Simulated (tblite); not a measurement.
## Energy and gradient calculation, with input and output: PH$_{2}$

The run: energy and gradient calculation of PH$_{2}$, multiplicity 2, SMILES [PH2]. Method and program: GFN2-xTB, U-SCC (tblite 0.8.0).

The geometry comes from this level: PBE0-D4/def2-TZVP.

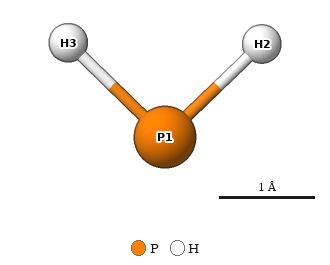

The structure as given in the input (ball-and-stick view, seen on its broad side; atoms are numbered from 1 in the order of the input).

## Key numbers

| quantity | value |
| --- | --- |
| outcome | converged |
| total energy | −3.482789 hartree |
| largest force | 0.687 eV/Å |
| dipole moment | 1.24 D |
| hardware | 1 thread of Arm Neoverse V1, 24 GiB of memory available, shared host |
| peak memory | 0.068 GiB |

## Input (calc.py)
```python
import json
import numpy as np
from ase import Atoms
from tblite.ase import TBLite
from ase.units import Hartree
from ase.units import Debye

system = Atoms(
    symbols=["P", "H", "H"],
    positions=[
        [0.525730, -0.309370, 0.258210],
        [0.114640, 1.051490, 0.176750],
        [-0.640370, -0.742120, -0.434970],
    ],
)
start = system.get_positions()

system.calc = TBLite(
    method="GFN2-xTB",
    multiplicity=2,
    accuracy=0.1,
    spin_polarization=1.0,
)
print(f"Potential energy: {system.get_potential_energy() / Hartree:.6f} Eh")
print(f"Dipole: {np.linalg.norm(system.get_dipole_moment()) / Debye:.4f} D")
print("Charges:", np.round(system.get_charges(), 4))
print("Forces (eV/angstrom):")
for a, F in zip(system, system.get_forces()):
    print(f"{a.symbol:<2} {F[0]:11.6f} {F[1]:11.6f} {F[2]:11.6f}")
json.dump(dict(energy=system.get_potential_energy(), forces=system.get_forces().tolist(), dipole=system.get_dipole_moment().tolist(), charges=system.get_charges().tolist(),
               symbols=system.get_chemical_symbols(), start=start.tolist(), final=system.positions.tolist()), open("results.json", "w"))
```

Run as:
```bash
python calc.py
```

## Output
```
------------------------------------------------------------
  cycle        total energy    energy error   density error
------------------------------------------------------------
      1     -3.481339749056  -3.4958239E+00   3.0942753E-01
      2     -3.482197872840  -8.5812378E-04   1.8370253E-01
      3     -3.482727516365  -5.2964352E-04   1.3122331E-02
      4     -3.482772778369  -4.5262005E-05   7.0401176E-03
      5     -3.482788466610  -1.5688240E-05   1.3086572E-03
      6     -3.482788993820  -5.2721059E-07   3.7733061E-04
      7     -3.482789019788  -2.5967845E-08   1.0504466E-04
      8     -3.482789021469  -1.6810824E-09   1.8661492E-05
      9     -3.482789021514  -4.4376502E-11   8.9628130E-06
     10     -3.482789021523  -9.2486019E-12   2.6405742E-07
------------------------------------------------------------

 total:                                   0.002 sec
Potential energy: -3.482789 Eh
Dipole: 1.2429 D
Charges: [-0.1189  0.0595  0.0595]
Forces (eV/angstrom):
P    -0.545007    0.320759   -0.267676
H     0.130619   -0.497490    0.018876
H     0.414388    0.176731    0.248800
```

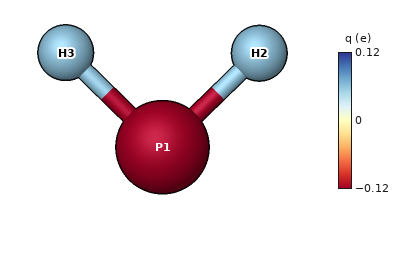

Mulliken charges, as the colour of each atom (ball-and-stick view, seen on its broad side; atoms are numbered from 1 in the order of the input). By element: P −0.12 and H +0.06 e.

Timing: the tblite run behind this (3 atoms in its input) took 0.2 s of wall time on one thread of Arm Neoverse V1. The machine was shared with other jobs, which can slow a run.
